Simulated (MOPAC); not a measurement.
# S2O (Disulfur monoxide): PM7

Aim: the vertical ionisation energy of S2O (Disulfur monoxide) at PM7, from 2 runs. 

The results are computed with MOPAC 23.2.5.

6 further runs of the same task are left out: 6 set aside as unsound or not needed.

### Step 1. The system as given

S2O has 3 atoms, charge 0, and is taken as a singlet. As SMILES, `O=S=S`. Geometry: optimised at PM7.

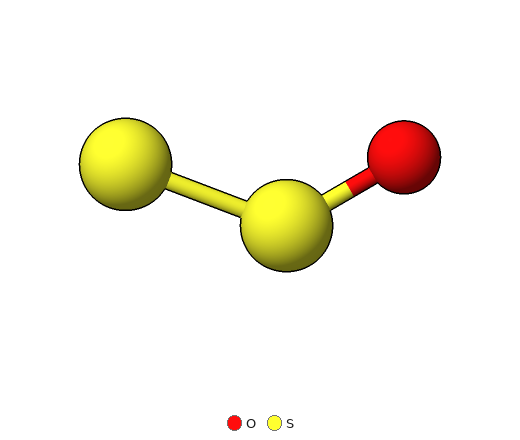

Viewed from a chosen angle; oxygen red, sulfur yellow.

### Step 2. Vibrational wavenumbers at PM7

run.mop reads:

```
PM7 FORCE THERMO(200,600,200) THREADS=1 AUX(PRECISION=6)
frequencies of OS2

O      0.548646 1     1.204392 1     0.522596 1
S      0.443442 1    -0.169963 1     0.138963 1
S     -0.946111 1    -1.034168 1    -0.646050 1
```

The run is started by

```sh
$ mopac run.mop
```

run.out:

```text
MOPAC v23.2.5
PM7 CALCULATION RESULTS
[...]
           Empirical Formula: O S2  =     3 atoms
      MOLECULAR POINT GROUP   :   Cs
[...]
 DIPOLE           X         Y         Z       TOTAL
 POINT-CHG.     1.442    -3.386     0.000     3.680
 HYBRID        -0.080     1.919     0.000     1.921
 SUM            1.362    -1.466     0.000     2.002
          GRADIENT NORM =   0.04244
[...]
          ZERO POINT ENERGY       2.955 KCAL/MOL
[...]
 FREQUENCY           268.89         O 1 -- S 2         +55.0% ( 90.1%)      1.1%
[...]
 FREQUENCY           642.92         S 2 -- S 3         +82.3% (100.5%)     99.4%
[...]
 FREQUENCY          1155.33         O 1 -- S 2         +85.6% ( 99.3%)     99.4%
[...]
   TEMP. (K)   PARTITION FUNCTION   H.O.F.    ENTHALPY  HEAT CAPACITY ENTROPY
                                   KCAL/MOL   CAL/MOLE    CAL/K/MOL  CAL/K/MOL
 298.00  VIB.     0.1446D+01                   387.5989     2.9073     2.0330
         ROT.     0.2319D+05                   888.2803     2.9808    22.9552
         INT.     0.3352D+05                  1275.8792     5.8881    24.9882
         TRA.     0.6933D+27                  1480.4672     4.9680    39.0551
         TOT.                      -12.061    2756.3464    10.8561    64.0433
 200.00  VIB.     0.1181D+01                   148.8845     1.9271     1.0747
         ROT.     0.1275D+05                   596.1613     2.9808    21.7665
[...]
           FORCE CONSTANT IN CARTESIAN COORDINATES (Millidynes/A)
    ATOM   CHEMICAL       X               Y               Z
   NUMBER   SYMBOL  FORCE CONSTANT  FORCE CONSTANT  FORCE CONSTANT
      1       O        8.257312        0.305923        0.002906
      2       S        9.785631        2.732945        0.009504
      3       S        2.132057        2.579884        0.002817
[...]
 * JOB ENDED NORMALLY *
[...]
```

It took 0.1 s on 1 thread of Arm Neoverse N1, shared host.

### Step 3. The doublet cation: the energy at PM7

mol.mop reads:

```
PM7 CHARGE=1 UHF DISP DOUBLET 1SCF AUX(PRECISION=6) THREADS=1
job OS2

O 0.548646 1 1.204392 1 0.522596 1
S 0.443442 1 -0.169963 1 0.138963 1
S -0.946111 1 -1.034168 1 -0.646050 1
```

The run is started by

```sh
$ mopac mol.mop
```

mol.out, shortened:

```text
MOPAC v23.2.5
PM7 CALCULATION RESULTS
[...]
           Empirical Formula: O S2  =     3 atoms
      MOLECULAR POINT GROUP   :   Cs
[...]
     SCF FIELD WAS ACHIEVED
[...]
                              SUM =        196.22049 KCAL/MOL = FINAL HEAT OF FORMATION
          TOTAL ENERGY            =       -639.08986 EV
          ELECTRONIC ENERGY       =      -1296.36599 EV
          CORE-CORE REPULSION     =        657.27613 EV
          COSMO AREA              =         90.94 SQUARE ANGSTROMS
          COSMO VOLUME            =         75.15 CUBIC ANGSTROMS
          IONIZATION POTENTIAL    =         15.925660 EV
          ALPHA SOMO LUMO (EV)    =        -15.954 -7.697
          BETA  SOMO LUMO (EV)    =        -15.926 -8.678
          NO. OF ALPHA ELECTRONS  =          9
          NO. OF BETA  ELECTRONS  =          8
          MOLECULAR WEIGHT        =         80.1194         POINT GROUP:  Cs
[...]
                             CARTESIAN COORDINATES
   1    O        0.548646000     1.204392000     0.522596000
   2    S        0.443442000    -0.169963000     0.138963000
   3    S       -0.946111000    -1.034168000    -0.646050000
           Empirical Formula: O S2  =     3 atoms
      MOLECULAR POINT GROUP   :   Cs
[...]
              NET ATOMIC CHARGES AND DIPOLE CONTRIBUTIONS
  ATOM NO.   TYPE          CHARGE      No. of ELECS.   s-Pop       p-Pop       d-Pop
    1          O          -0.396031        6.3960     1.90723     4.48880
    2          S           1.295248        4.7048     1.64885     2.49485     0.56106
    3          S           0.100783        5.8992     1.94636     3.77208     0.18078
 DIPOLE           X         Y         Z       TOTAL
 POINT-CHG.     1.697    -2.690     0.031     3.181
 HYBRID        -1.016     0.067    -0.401     1.094
 SUM            0.681    -2.623    -0.370     2.735
[...]
                    (S**2)  =    0.768039
[...]
 * JOB ENDED NORMALLY *
[...]
```

It took 0.04 s on 1 thread of Arm Neoverse N1, shared host.

### Step 4. Outcome

At PM7:

```
                                          quantity           value
                     run 2, PM7: heat of formation  -12.1 kcal/mol
            run 2, PM7: lowest harmonic wavenumber        269 cm⁻¹
           run 2, PM7: highest harmonic wavenumber       1155 cm⁻¹
                     run 2, PM7: zero-point energy     12.4 kJ/mol
                      doublet cation: total energy    -23.48612 Eh
        doublet cation: HOMO energy (over α and β)       -15.93 eV
        doublet cation: LUMO energy (over α and β)        -8.68 eV
                 doublet cation: dispersion energy    -0.14 kJ/mol
                 doublet cation: heat of formation  196.2 kcal/mol
                              doublet cation: ⟨S²⟩           0.768
vertical ionisation energy (to the doublet cation)        9.032 eV
```

In words: Removing an electron at fixed nuclei costs 9.03 eV (871 kJ/mol). All 3 modes (run 2, PM7) are real, so the shape is a minimum at this level.
